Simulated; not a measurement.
C2H4SSi: geometry relaxation (part 2 of 2)

C2H4SSi; RKS PBE-D4/def2-SVP.

Geometry of the input (Å):
```
C  -0.7792  -2.5231  0.9412
S  0.8280  0.3562  0.8166
C  0.0851  -1.0584  0.7421
Si 0.0436  1.4347  -0.4218
H  0.2007  0.8582  -1.7099
H  -1.3335  1.5794  -0.1072
H  0.6977  2.6938  -0.3644
H  -0.1497  -2.9598  0.2086
```

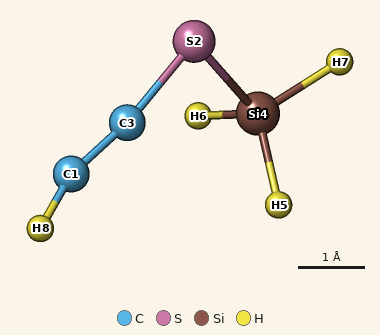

Fig. 1: The geometry at step 7 of the log (ball-and-stick view, seen at a tilt; atoms are numbered from 1 in the order of the input).

```
949 factors; their error is unknown
mean field -20831.20172667 eV, -765.5325435594 hartree, gradient 2.3e-5 eV, S^2 0.000000; 1 other end points of the search recorded, 0 dependent functions left out
the calculation of the forces begins
reference -20831.20175801 eV, -765.5325447110 hartree; 23, 23 occupied and 61, 61 virtual orbitals, 949 factors
Total energy: -20831.38742087 eV, -765.5393676955 hartree
Atom 0 at    -0.283917    -2.263213     0.585913 Å, force    -0.014658    -0.024493    -0.004125 eV/Å
Atom 1 at     0.988031     0.314703     1.112740 Å, force     0.009798     0.019341     0.001069 eV/Å
Atom 2 at     0.232936    -1.167884     0.785740 Å, force     0.007707     0.005256     0.003680 eV/Å
Atom 3 at    -0.003336     1.477531    -0.451568 Å, force    -0.001497    -0.004189    -0.000514 eV/Å
Atom 4 at     0.295530     0.885662    -1.797260 Å, force     0.001364     0.001764    -0.001562 eV/Å
Atom 5 at    -1.484312     1.508807    -0.212912 Å, force    -0.000364    -0.000606    -0.001225 eV/Å
Atom 6 at     0.587512     2.852412    -0.326654 Å, force    -0.001041     0.000305     0.003023 eV/Å
Atom 7 at    -0.739790    -3.227047     0.409096 Å, force    -0.001309     0.002622    -0.000347 eV/Å
Dipole moment:    -0.135679     0.117750    -0.199971 e Å
```

**Trajectory as extended XYZ (Å, eV, eV/Å), 12 frames, from step=1 to step=12**
```
8
Properties=species:S:1:pos:R:3:forces:R:3 step=1 energy=-20825.13379
C    -0.7792   -2.5231    0.9412    3.0887   8.7725   0.6587
S     0.8280    0.3562    0.8166    6.3531  -4.8313   8.4784
C     0.0851   -1.0584    0.7421   -5.3848  -9.0189   0.8528
Si    0.0436    1.4347   -0.4218   -4.6508   5.3791  -6.8256
H     0.2007    0.8582   -1.7099    0.1327  -0.5135  -1.6862
H    -1.3335    1.5794   -0.1072   -1.7024   0.3527   0.2379
H     0.6977    2.6938   -0.3644    0.8604   1.5379   0.1077
H    -0.1497   -2.9598    0.2086    1.3031  -1.6784  -1.8238
8
Properties=species:S:1:pos:R:3:forces:R:3 step=2 energy=-20829.74068
C    -0.7008   -2.3485    0.9309    4.3163   5.4702  -1.4478
S     0.8843    0.2206    0.9478    1.6541  -0.2450   1.8575
C     0.0480   -1.1717    0.7842   -4.1628  -5.9338   0.8726
Si    0.0063    1.4604   -0.4660   -0.7420   0.7743  -1.0590
H     0.1902    0.8647   -1.7872    0.0328  -0.2357  -0.7136
H    -1.4046    1.6154   -0.1248   -0.7449   0.1358   0.0840
H     0.7169    2.7390   -0.3685    0.3512   0.5705   0.0693
H    -0.1477   -2.9990    0.1888   -0.7047  -0.5363   0.3371
8
Properties=species:S:1:pos:R:3:forces:R:3 step=3 energy=-20829.27843 accepted=F
C    -0.5800   -2.1987    0.8999   -7.6516 -17.7480  -0.9786
S     0.8810    0.1539    0.9914    0.5797   0.1951   0.3976
C    -0.0183   -1.2488    0.7980    9.0609  17.2650  -0.4649
Si   -0.0051    1.4660   -0.4788   -0.0622  -0.0794  -0.0085
H     0.1904    0.8557   -1.8135   -0.0507  -0.0485  -0.3850
H    -1.4328    1.6203   -0.1235   -0.3889   0.1182  -0.0627
H     0.7293    2.7554   -0.3643    0.1271   0.1571   0.0472
H    -0.1719   -3.0227    0.1959   -1.6143   0.1405   1.4549
8
Properties=species:S:1:pos:R:3:forces:R:3 step=4 energy=-20830.57113
C    -0.6286   -2.2992    0.8941    2.0643   1.7082  -1.2348
S     0.9124    0.2044    0.9986    0.4347  -0.0451   0.7030
C     0.0052   -1.1766    0.8066   -1.1748  -1.7915   0.5370
Si   -0.0029    1.4676   -0.4781   -0.1698   0.2127  -0.2245
H     0.1859    0.8589   -1.8132   -0.0126  -0.1077  -0.3580
H    -1.4297    1.6235   -0.1256   -0.3832   0.0818  -0.0031
H     0.7288    2.7544   -0.3687    0.1442   0.2725   0.0033
H    -0.1785   -3.0521    0.1914   -0.9029  -0.3309   0.5771
8
Properties=species:S:1:pos:R:3:forces:R:3 step=5 energy=-20830.82111
C    -0.5662   -2.2933    0.8512    1.4328   0.8911  -1.0245
S     0.9003    0.2160    1.0532    0.4663   0.4646   0.4840
C     0.0450   -1.1811    0.8120   -0.8851  -1.2990   0.3558
Si   -0.0036    1.4753   -0.4631   -0.1782   0.2167  -0.2561
H     0.1771    0.8438   -1.8049   -0.0137  -0.0467  -0.0936
H    -1.4486    1.6701   -0.1428   -0.1237   0.0119  -0.0118
H     0.7311    2.7790   -0.3974    0.0602   0.0340   0.0440
H    -0.2424   -3.1288    0.1969   -0.7586  -0.2725   0.5023
8
Properties=species:S:1:pos:R:3:forces:R:3 step=6 energy=-20831.10457
C    -0.4631   -2.2914    0.7523    0.9595   0.8021  -0.5448
S     0.8770    0.2620    1.1093    0.3584   0.6380   0.3771
C     0.0797   -1.1645    0.8132   -0.6468  -1.3632   0.0155
Si   -0.0019    1.5014   -0.4549   -0.0692   0.0596  -0.1202
H     0.1391    0.7921   -1.7652    0.0854   0.0429  -0.0791
H    -1.4488    1.7154   -0.1694   -0.1787   0.0645   0.0479
H     0.7455    2.8085   -0.4091   -0.0010  -0.1154  -0.0127
H    -0.3349   -3.2425    0.2289   -0.5076  -0.1284   0.3164
8
Properties=species:S:1:pos:R:3:forces:R:3 step=7 energy=-20831.31347
C    -0.3066   -2.2872    0.6278    0.1505  -0.6274  -0.5470
S     0.7984    0.3414    1.2290    0.0726   0.0506  -0.1299
C     0.1750   -1.1689    0.7866   -0.0299   0.3327   0.3463
Si   -0.0306    1.5025   -0.4396    0.1121  -0.0161   0.0857
H     0.1154    0.7219   -1.7119    0.0446   0.0254   0.0112
H    -1.4717    1.7958   -0.1704   -0.1079   0.0500  -0.0357
H     0.7800    2.7722   -0.4629   -0.0753  -0.0575  -0.0026
H    -0.4673   -3.2968    0.2464   -0.1667   0.2422   0.2718
8
Properties=species:S:1:pos:R:3:forces:R:3 step=8 energy=-20831.37742
C    -0.2543   -2.2809    0.5546   -0.0273  -0.2435  -0.0239
S     0.8986    0.3306    1.1829   -0.0403   0.0743  -0.0865
C     0.2144   -1.1696    0.7881   -0.0625  -0.0664   0.0261
Si   -0.0251    1.4944   -0.4329    0.0512  -0.0382   0.0021
H     0.2093    0.7774   -1.7302    0.0031   0.0331   0.0045
H    -1.4971    1.6895   -0.2059    0.0162  -0.0359   0.0260
H     0.6827    2.8199   -0.4040   -0.0097  -0.0201   0.0171
H    -0.6360   -3.2804    0.3526    0.0692   0.2966   0.0348
8
Properties=species:S:1:pos:R:3:forces:R:3 step=9 energy=-20831.38274
C    -0.2648   -2.2763    0.5929   -0.0771  -0.0313  -0.0645
S     0.9602    0.3206    1.1296    0.0500  -0.0141   0.0799
C     0.2262   -1.1753    0.8098    0.1291   0.2755  -0.0097
Si   -0.0063    1.4785   -0.4506   -0.1035   0.0480   0.0425
H     0.2681    0.8524   -1.7816    0.0159  -0.0203  -0.0607
H    -1.4868    1.5619   -0.2049    0.0338  -0.0196  -0.0184
H     0.6116    2.8455   -0.3563    0.0153  -0.0374   0.0132
H    -0.7155   -3.2263    0.3662   -0.0635  -0.2008   0.0176
8
Properties=species:S:1:pos:R:3:forces:R:3 step=10 energy=-20831.37720 accepted=F
C    -0.2713   -2.2461    0.5805   -0.0269   0.0922   0.0222
S     0.9853    0.3384    1.1253   -0.0632  -0.0718  -0.0909
C     0.2298   -1.1458    0.8004    0.0259  -0.1763   0.0019
Si   -0.0144    1.4600   -0.4636    0.0804   0.0961   0.1528
H     0.2791    0.8791   -1.8170    0.0043  -0.0132   0.0472
H    -1.4969    1.4814   -0.2041    0.0890   0.0441  -0.0500
H     0.6214    2.8154   -0.3056   -0.1362   0.0160  -0.0951
H    -0.7404   -3.2015    0.3892    0.0268   0.0129   0.0118
8
Properties=species:S:1:pos:R:3:forces:R:3 step=11 energy=-20831.38622
C    -0.2791   -2.2707    0.5806    0.1607   0.3416   0.0764
S     0.9761    0.3195    1.1219   -0.0357  -0.0316  -0.0290
C     0.2311   -1.1689    0.7877   -0.1326  -0.2886  -0.0540
Si   -0.0082    1.4814   -0.4504    0.0370  -0.0200   0.0111
H     0.2837    0.8717   -1.7897   -0.0014   0.0065  -0.0009
H    -1.4878    1.5382   -0.2132   -0.0149  -0.0075   0.0054
H     0.6029    2.8480   -0.3353   -0.0037   0.0067  -0.0006
H    -0.7260   -3.2383    0.4034   -0.0095  -0.0071  -0.0084
8
Properties=species:S:1:pos:R:3:forces:R:3 step=12 energy=-20831.38739
C    -0.2839   -2.2632    0.5859   -0.0147  -0.0245  -0.0041
S     0.9880    0.3147    1.1127    0.0098   0.0193   0.0011
C     0.2329   -1.1679    0.7857    0.0077   0.0053   0.0037
Si   -0.0033    1.4775   -0.4516   -0.0015  -0.0042  -0.0005
H     0.2955    0.8857   -1.7973    0.0014   0.0018  -0.0016
H    -1.4843    1.5088   -0.2129   -0.0004  -0.0006  -0.0012
H     0.5875    2.8524   -0.3267   -0.0010   0.0003   0.0030
H    -0.7398   -3.2270    0.4091   -0.0013   0.0026  -0.0003
```

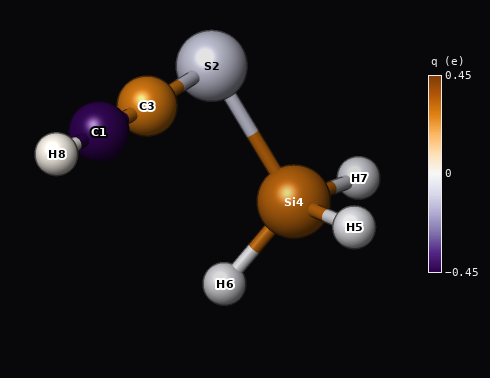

Fig. 2: Mulliken charges, as the colour of each atom (ball-and-stick view, seen at a tilt; atoms are numbered from 1 in the order of the input). By element: C −0.43 to +0.29, S −0.10, Si +0.31 and H −0.04 to +0.02 e.

**Summary**

```csv
quantity,value
outcome,converged
total energy,−20831.3874 eV
mean-field energy,−20831.2018 eV
dispersion energy,−0.1857 eV
SCF solution under orbital rotations,stable
largest force (length of the vector) at the end,0.029 eV/Å
dipole moment,1.29 D
wall time,19 s (CPU time 34 s)
peak memory,0.12 GiB
```

Hardware: 2 threads of Arm Neoverse V1. The host was shared with other jobs. The program was a development build.
